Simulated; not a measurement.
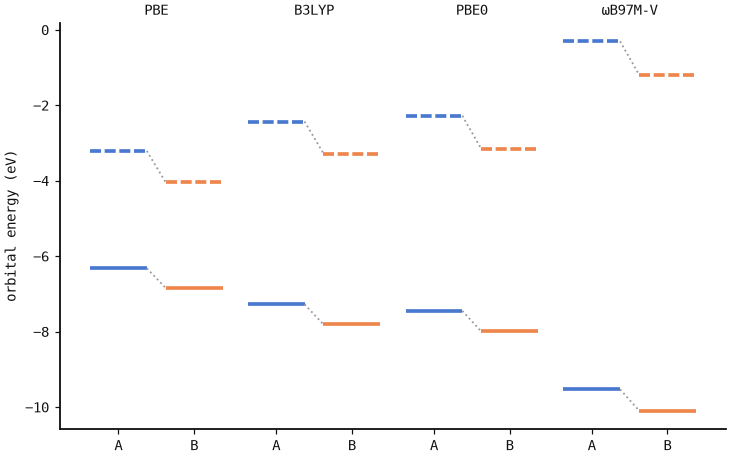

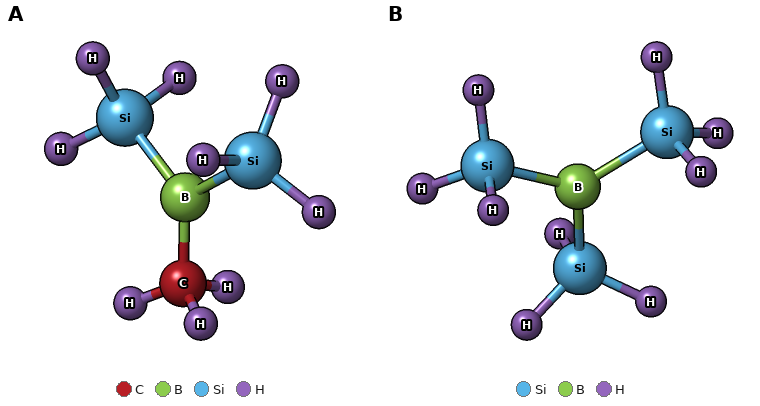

One change: A, CH₉BSi₂ (SMILES CB([SiH3])[SiH3]), becomes B, BSi₃H₉ (SMILES [SiH3]B([SiH3])[SiH3]). CH₃ on B is replaced by SiH₃. HOMO (solid) and LUMO (dashed) computed in def2-TZVPP at PBE0-D4/def2-TZVP geometries, both minima by their frequencies, gas phase.

What does the change do to HOMO and LUMO?

PBE: the HOMO falls by 0.52 eV, the LUMO falls by 0.83 eV, and the separation goes from 3.11 to 2.80 eV. B3LYP: the HOMO falls by 0.53 eV, the LUMO falls by 0.85 eV, and the separation goes from 4.84 to 4.53 eV. PBE0: the HOMO falls by 0.55 eV, the LUMO falls by 0.88 eV, and the separation goes from 5.17 to 4.84 eV. ωB97M-V: the HOMO falls by 0.56 eV, the LUMO falls by 0.88 eV, and the separation goes from 9.23 to 8.90 eV.

Do the functionals agree on the effect?

They agree on the direction for both levels; the HOMO shift lies between −0.56 and −0.52 eV and the LUMO shift between −0.88 and −0.83 eV, while the separations themselves differ by up to 6.1 eV between functionals.
